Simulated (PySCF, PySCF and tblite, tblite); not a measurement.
# (CH3CH2)2CHF (C5H11F): conformers and averaged spectra, part 4 of 4

PySCF and tblite. Atoms count from 0. Earlier steps stand in the parts before.

## Step 14: Couplings, conformer 5: B3LYP/pcJ-1+6-31G*

The job: settings as JSON, then the geometry in Å.

```
{"job": {"xc": "B3LYP", "basis": {"default": "6-31G*", "H": "pcJ-1", "F": "pcJ-1"}, "nuclei": ["H", "F", "P", "Si", "B"], "kind": "j"}, "charge": 0, "multiplicity": 1}
C     -1.925088     0.499426    -0.196536
C     -1.079537    -0.513207     0.566954
C      0.117285    -1.023516    -0.241498
F      0.231980    -2.394667    -0.039647
C      1.459429    -0.399323     0.133775
C      1.541744     1.083961    -0.198365
H     -1.338676     1.369778    -0.478334
H     -2.755685     0.831443     0.421754
H     -2.331079     0.052105    -1.101009
H     -1.699866    -1.377119     0.814995
H     -0.731100    -0.078075     1.505431
H     -0.070921    -0.909951    -1.317549
H      2.240341    -0.939954    -0.406209
H      1.627634    -0.554501     1.201829
H      1.328478     1.253145    -1.251704
H      2.541903     1.454931     0.012099
H      0.836162     1.657555     0.396928
```

Standard output:

```text
coarse grid: 13336 points
cycle   1  E = -296.9717381725  dE =  3.431e-01  |g| = 6.202e-01  |ddm| = 3.073e+00
cycle   2  E = -296.9307491492  dE =  4.099e-02  |g| = 8.195e-01  |ddm| = 1.023e+00
cycle   3  E = -297.0511235339  dE = -1.204e-01  |g| = 7.344e-02  |ddm| = 5.475e-01
cycle   4  E = -297.0518812728  dE = -7.577e-04  |g| = 3.732e-02  |ddm| = 7.358e-02
cycle   5  E = -297.0521652101  dE = -2.839e-04  |g| = 4.298e-03  |ddm| = 3.234e-02
cycle   6  E = -297.0521689275  dE = -3.717e-06  |g| = 1.507e-03  |ddm| = 5.023e-03
final grid: 126736 points
cycle   7  E = -297.0237013313  dE = -8.469e-05  |g| = 8.731e-03  |ddm| = 2.750e-02
cycle   8  E = -297.0236878747  dE =  1.346e-05  |g| = 1.206e-02  |ddm| = 1.529e-02
cycle   9  E = -297.0237184447  dE = -3.057e-05  |g| = 1.202e-03  |ddm| = 9.079e-03
cycle  10  E = -297.0237186599  dE = -2.152e-07  |g| = 3.157e-04  |ddm| = 9.521e-04
cycle  11  E = -297.0237186774  dE = -1.756e-08  |g| = 5.456e-05  |ddm| = 2.333e-04
cycle  12  E = -297.0237186781  dE = -7.101e-10  |g| = 1.456e-05  |ddm| = 6.665e-05
converged SCF energy = -297.0237186781

Indirect spin-spin couplings (Hz)
  i      j    bonds     total        FC       PSO       DSO        SD
  3 F    6 H    4     -1.798    -1.207     0.544    -1.210     0.074
  3 F    7 H    4      3.393     3.502     1.036    -1.205     0.060
  3 F    8 H    4     -0.264    -0.209     0.737    -0.497    -0.295
  3 F    9 H    3     34.119    34.032     0.298     0.734    -0.945
  3 F   10 H    3      0.391     0.022     1.507    -0.936    -0.203
  3 F   11 H    2     54.637    50.894     8.244    -0.708    -3.793
  3 F   12 H    3     10.515     9.540     1.400     0.205    -0.629
  3 F   13 H    3      6.352     5.496     1.306    -0.087    -0.363
  3 F   14 H    4     -1.776    -1.509     0.664    -0.990     0.059
  3 F   15 H    4      3.520     3.807     0.850    -1.232     0.095
  3 F   16 H    4     -2.402    -1.545     0.312    -1.181     0.012
  6 H    7 H    2    -14.179   -13.663     2.101    -2.617         -
  6 H    8 H    2    -13.183   -12.696     2.028    -2.514         -
  6 H    9 H    3     16.719    17.628     1.832    -2.741         -
  6 H   10 H    3      4.138     4.275     0.286    -0.423         -
  6 H   12 H    5     -0.155     0.133     0.617    -0.905         -
  6 H   14 H    6      0.541     0.079    -1.160     1.622         -
  6 H   16 H    6      0.580    -0.190    -1.916     2.686         -
  7 H    8 H    2    -14.257   -13.721     2.141    -2.677         -
  7 H    9 H    3      4.150     4.282     0.277    -0.408         -
  7 H   10 H    3      3.593     3.681     0.224    -0.312         -
  7 H   11 H    4     -0.259     0.187     0.998    -1.444         -
  7 H   12 H    5     -0.352     0.055     0.998    -1.405         -
  7 H   13 H    5     -0.281    -0.023     0.631    -0.888         -
  8 H    9 H    3      5.089     5.170     0.218    -0.299         -
  8 H   10 H    3     14.571    15.483     1.851    -2.764         -
  8 H   11 H    4      0.191    -0.312    -1.259     1.762         -
  8 H   12 H    5     -0.250     0.038     0.712    -1.001         -
  8 H   13 H    5     -0.206     0.171     0.906    -1.283         -
  8 H   15 H    6     -0.360    -0.035     0.777    -1.102         -
  8 H   16 H    6     -0.184    -0.007     0.371    -0.547         -
  9 H   10 H    2    -14.709   -14.418     1.581    -1.872         -
  9 H   11 H    3     -0.099     0.313     0.844    -1.256         -
  9 H   12 H    4      1.315     1.801     1.260    -1.747         -
  9 H   13 H    4     -0.584    -0.359     0.517    -0.741         -
  9 H   14 H    5     -0.290     0.105     0.911    -1.305         -
  9 H   15 H    5     -0.542    -0.114     1.032    -1.460         -
  9 H   16 H    5     -0.328     0.005     0.719    -1.052         -
 10 H   11 H    3      7.734     8.582     1.554    -2.402         -
 10 H   13 H    4      0.176    -0.400    -1.372     1.947         -
 10 H   14 H    5     -0.207     0.039     0.489    -0.734         -
 10 H   15 H    5     -0.209    -0.004     0.439    -0.644         -
 10 H   16 H    5      0.490    -0.066    -1.405     1.960         -
 11 H   12 H    3      3.502     3.530     0.061    -0.089         -
 11 H   13 H    3     10.366    11.312     1.751    -2.696         -
 11 H   14 H    4      0.205    -0.266    -1.147     1.617         -
 11 H   15 H    4     -0.882    -0.467     0.925    -1.340         -
 11 H   16 H    4     -0.361    -0.176     0.328    -0.512         -
 12 H   13 H    2    -13.243   -12.936     1.624    -1.931         -
 12 H   14 H    3      3.029     3.185     0.353    -0.508         -
 12 H   15 H    3      5.569     5.659     0.210    -0.300         -
 12 H   16 H    3     15.827    16.738     1.838    -2.749         -
 13 H   14 H    3     14.913    15.828     1.855    -2.769         -
 13 H   15 H    3      3.027     3.189     0.346    -0.508         -
 13 H   16 H    3      5.001     5.066     0.169    -0.234         -
 14 H   15 H    2    -14.439   -13.909     2.122    -2.652         -
 14 H   16 H    2    -12.761   -12.283     1.998    -2.475         -
 15 H   16 H    2    -14.500   -14.002     2.084    -2.582         -
```

It took 38 s on 1 thread of Arm Neoverse V1, shared host; peak memory 0.9 GiB.

In short: HOMO -8.45 eV, LUMO 1.24 eV; dipole 1.92 D.

## Step 15: The ensemble: properties at PBE0/pcSseg-1

The job: settings as JSON, then the geometry in Å.

```
{"job": {"study": "conf", "smiles": "CCC(F)CC", "search": {"seed": 2510, "n_embed": 90, "ff_keep": 18, "window": 3.0, "nmax": 10, "temps": [150, 200, 250, 298.15, 400], "t_ref": 298.15, "order": 0.002}, "level": {"nmr": {"xc": "PBE0", "basis": "pcSseg-1"}, "j": {"xc": "B3LYP", "basis": {"default": "6-31G*", "H": "pcJ-1", "F": "pcJ-1"}, "nuclei": ["H", "F", "P", "Si", "B"]}}, "kind": "conf"}, "charge": 0, "multiplicity": 1}
C      2.531347     0.252476     0.054613
C      1.256570    -0.506478    -0.296065
C      0.007512     0.224262     0.190520
F      0.055168     0.303138     1.574571
C     -1.288048    -0.477230    -0.209790
C     -2.518607     0.311351     0.223577
H      3.406430    -0.311808    -0.257613
H      2.586681     0.412724     1.128490
H      2.549355     1.221134    -0.440554
H      1.279687    -1.495497     0.165951
H      1.181529    -0.634844    -1.376959
H      0.007790     1.265422    -0.159761
H     -1.302903    -1.464880     0.255299
H     -1.288719    -0.608605    -1.292933
H     -2.498097     0.474675     1.298230
H     -3.425348    -0.233123    -0.027544
H     -2.547345     1.279311    -0.272334
```

Standard output:

```text
conformer  sym    E(xTB)   E(DFT)   G(298.15 K)  weight  dipole/D
    1     C1      0.066    0.637    0.216   0.2740    1.839
    2     Cs      0.000    0.000    0.000   0.3944    1.731
    3     C1      0.545    0.625    0.408   0.1981    1.742
    4     C1      0.666    0.725    0.658   0.1299    1.846
    5     C1      1.098    2.926    2.767   0.0037    1.904

mean shielding (ppm) by class
class atoms           150 K      200 K      250 K   298.15 K      400 K
  0 C  0,5          174.272     174.57    174.778    174.917    175.099
  1 C  1,4          153.404    153.909    154.252    154.477    154.759
  2 C  2             87.402     87.538     87.642     87.715     87.814
  3 F  3            391.916    390.312    389.273    388.575    387.553
  4 H  6,7,8         30.568      30.59     30.605     30.614     30.628
  5 H  9,12          30.083     30.083     30.083     30.083      30.08
  6 H  10,13         30.338     30.289     30.256     30.233     30.204
  7 H  11            27.477     27.433     27.402     27.382     27.355
```

It took 4.7 min on 1 thread of Arm Neoverse V1, shared host. This counts the runs that the step sums up.

The search (ETKDG, MMFF94s, GFN2-xTB) embedded 90 structures, kept 6 distinct ones after the force field and 6 after xTB; 5 were carried on (window 3.0 kcal/mol at the search's own energies). Energies: PBE0/pcSseg-1 with D3(BJ).

Conformer by conformer (298 K):

| no. | group | mirror pair | ΔE xTB | ΔE DFT | ΔG | weight (%) | μ (D) | C0–C1–C2–F3 (°) | F3–C2–C4–C5 (°) | A, B, C (GHz) |
| --- | --- | --- | --- | --- | --- | --- | --- | --- | --- | --- |
| 1 | C1 | yes | 0.07 | 0.64 | 0.22 | 27.4 | 1.84 | -64 | 164 | 5.13, 2.24, 1.71 |
| 2 | Cs | no | 0.00 | 0.00 | 0.00 | 39.4 | 1.73 | -63 | 63 | 7.43, 1.92, 1.68 |
| 3 | C1 | yes | 0.55 | 0.62 | 0.41 | 19.8 | 1.74 | 65 | 68 | 5.65, 2.20, 1.90 |
| 4 | C1 | yes | 0.67 | 0.72 | 0.66 | 13.0 | 1.85 | -174 | -66 | 4.02, 2.77, 2.00 |
| 5 | C1 | yes | 1.10 | 2.93 | 2.77 | 0.4 | 1.90 | -138 | 173 | 3.43, 3.08, 1.80 |

Energies in kcal/mol. ΔG holds xTB vibrations and rotation, symmetry numbers and mirror pairs.

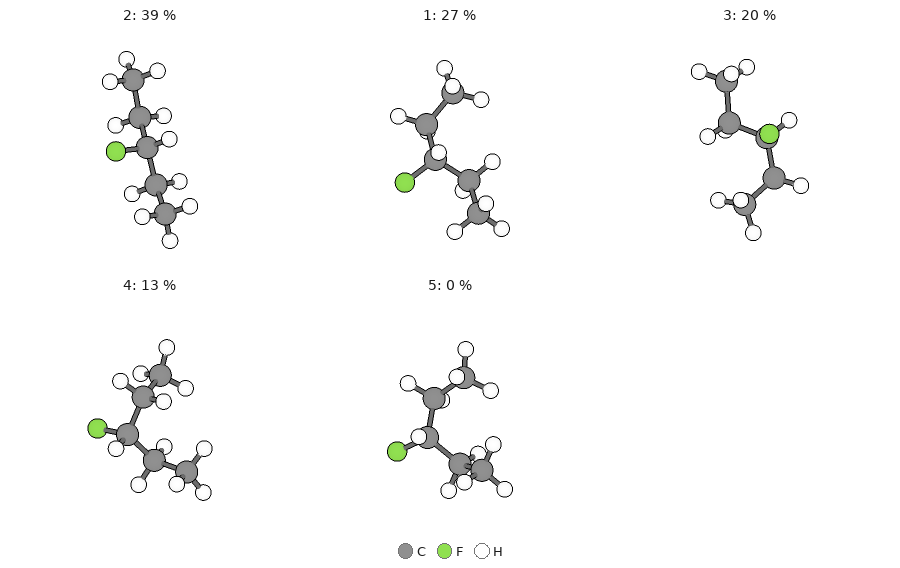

The conformers with their weights.

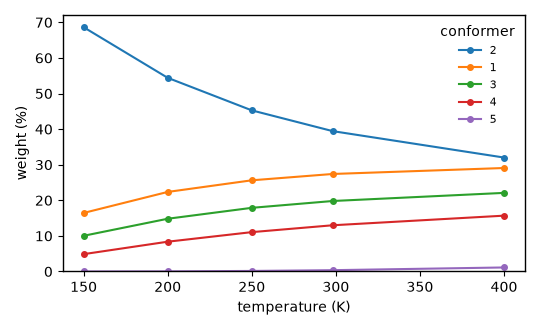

Weights against temperature.

Other ways of weighting, at the same temperature:

```
                                  scheme    2   1   3   4   5  mean μ (D)
                         DFT free energy   39  27  20  13   0        1.78
            DFT energy, symmetry counted   34  23  23  20   0        1.78
                        DFT energy alone   50  17  17  15   0        1.77
            xTB energy, symmetry counted   22  39  18  14   7        1.80
                         xTB free energy   25  46  14   9   5        1.80
                   lowest conformer only  100   0   0   0   0        1.73
                           equal weights   20  20  20  20  20        1.81
conformers found from three starts alone   59  41   0   0   0        1.77
```

Shifts against references run at the same level (¹⁹F CFCl3 170.9, ¹H TMS 31.72, ¹³C TMS 186.9 ppm of shielding), by class of atoms, at 298 K:

```csv
atoms,environment,no. 2,no. 1,no. 3,average
C2,sp3 CH bonded to F,99.7,100.7,97.6,99.2
"C1, C4",sp3 CH2,34.5,32.4,31.5,32.4
"C0, C5",methyl carbon,13.2,12.6,10.9,12.0
H11,hydrogen on an sp3 CH bonded to F,4.16,4.20,4.61,4.33
"H9, H12",hydrogen on an sp3 CH2,1.63,1.69,1.55,1.63
"H10, H13",hydrogen on an sp3 CH2,1.28,1.53,1.58,1.48
"H6, H7, H8 and 3 more",hydrogen on a methyl carbon,1.19,1.05,1.12,1.10
F3,fluorine on an sp3 carbon,-224.7,-205.7,-226.4,-217.6
```

Couplings (Hz, B3LYP/pcJ-1+6-31G*; one pair named for each class), from conformers that hold 100 % of the weight:

| pair | bonds | no. 2 | no. 1 | no. 3 | average |
| --- | --- | --- | --- | --- | --- |
| F3–H11 | 2 | 58.2 | 55.7 | 56.6 | 56.6 |
| H9–H10 | 2 | -14.2 | -13.8 | -14.3 | -14.2 |
| H6–H7 | 2 | -13.8 | -13.9 | -13.8 | -13.9 |
| F3–H10 | 3 | 35.0 | 18.6 | 22.5 | 24.5 |
| F3–H9 | 3 | 12.4 | 16.0 | 26.4 | 17.7 |
| H6–H10 | 3 | 7.6 | 7.6 | 7.6 | 7.6 |
| H9–H11 | 3 | 10.3 | 6.1 | 6.3 | 7.4 |
| H6–H9 | 3 | 7.1 | 7.6 | 7.3 | 7.4 |
| H10–H11 | 3 | 1.0 | 5.7 | 2.3 | 3.4 |

Effective distances for nuclear Overhauser effects, ⟨r⁻⁶⟩^(−1/6) over all pairs of two classes (Å): H9···H10 1.97; H10···H11 2.59; H9···H11 2.74; H6···H10 2.83; H6···H9 2.85; H6···H11 2.94.

## Step 16: Results

This closing draws on all 4 parts.

```
                           quantity                                                value
                         conformers  5; the first in weight is no. 2 (Cs), 39 % at 298 K
            root-mean-square dipole                                               1.78 D
averaged ¹³C shifts (PBE0/pcSseg-1)                                 99.2, 32.4, 12.0 ppm
 averaged ¹H shifts (PBE0/pcSseg-1)                           4.33, 1.63, 1.48, 1.10 ppm
averaged ¹⁹F shifts (PBE0/pcSseg-1)                                           -217.6 ppm
```

In words: Conformer 2 leads with 39 % at 298 K, and its share goes from 69 % at 150 K to 32 % at 400 K. Among conformers over 5 %, C1, C4 differ by 6.8 ppm, while the average moves by 1.4 ppm from 150 to 400 K. Among vicinal couplings, F3–H10 differs most between the conformers listed (35.0 for no. 2, 18.6 for no. 1, 22.5 for no. 3; average 24.5 Hz).
